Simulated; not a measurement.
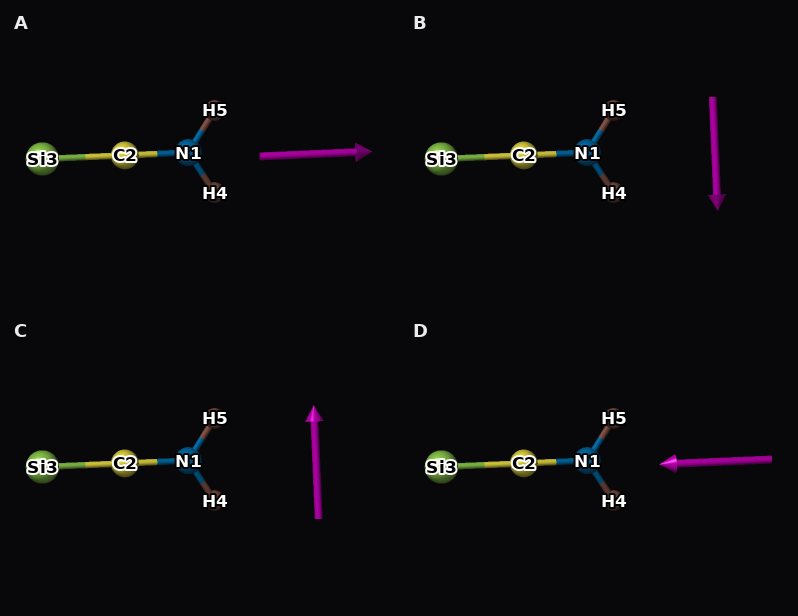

The same molecule four times, each with an arrow. State: neutral, doublet. The computed structure is the end point of a PBE0-D4/def2-TZVP optimisation. No frequency run is at hand to confirm it as a minimum. Level of theory: UKS PBE0-D4/def2-TZVP.

**Which arrow points along the dipole moment, from the negative to the positive end?**

A. The dipole moment is 3.63 D; it points from the side of Si3 to the side of H4, H5 (the outermost atoms at the two ends).

Time and hardware: the PBE0-D4/def2-TZVP run behind this (5 atoms in its input) took 19 s on 2 threads of Arm Neoverse V1. The host was shared, and the program was a development build.
